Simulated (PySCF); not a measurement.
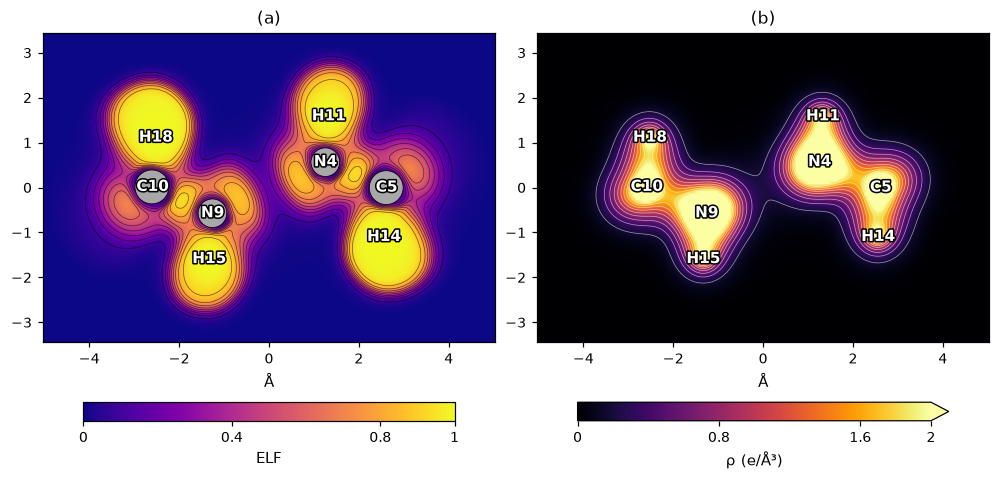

The picture shows: C$_{2}$H$_{12}$Al$_{2}$N$_{2}$ ((H2Al-mu-NHMe)2). (a) ELF; (b) electron density on the plane of atoms N4, C5 and H14. Grey discs cover the atomic cores in the ELF map.

Geometry: PBE0-D3(BJ)/def2-SVP.

Computed with PBE0/def2-SVPD, SCF density, gas phase (PySCF).

```xyz
18

Al    0.2989    1.1513   -0.7473
H     1.7809    1.7431   -0.6692
H    -0.8592    1.7992   -1.6361
N    -0.3929    0.7887    1.0620
C    -1.6793    1.3841    1.4469
Al   -0.3217   -1.1561    0.7447
H     0.8254   -1.8171    1.6382
H    -1.8097   -1.7294    0.6534
N     0.3877   -0.7926   -1.0582
C     1.6843   -1.3767   -1.4264
H     0.3126    1.0459    1.7557
H    -1.6242    2.4833    1.4987
H    -2.0306    1.0094    2.4218
H    -2.4424    1.1265    0.6985
H    -0.3062   -1.0561   -1.7606
H     2.0370   -1.0102   -2.4038
H     1.6435   -2.4773   -1.4636
H     2.4395   -1.0991   -0.6770
```

> What does the map show?

- The plane passes through N, C and H nuclei.
- C–N (1.47 Å): ρ is about 1.8 e/Å³ halfway; the ELF peaks at about 0.95 between the atoms: a shared electron pair.
- N–H (1.02 Å): ρ is about 2.7 e/Å³ halfway; the ELF climbs to about 1 towards the hydrogen, as it does in any bond to H: a covalent bond by its length.
- C–H (1.10 Å): ρ at the midpoint is about 2 e/Å³; the ELF climbs to about 1 towards the hydrogen; an ordinary covalent bond to hydrogen.

The TDDFT PBE0/def2-SVPD run behind this (18 atoms in its input) needed 51 s of wall time on one thread of Arm Neoverse V1, with a peak memory of 0.95 GiB. The host was shared, so the time is rough.
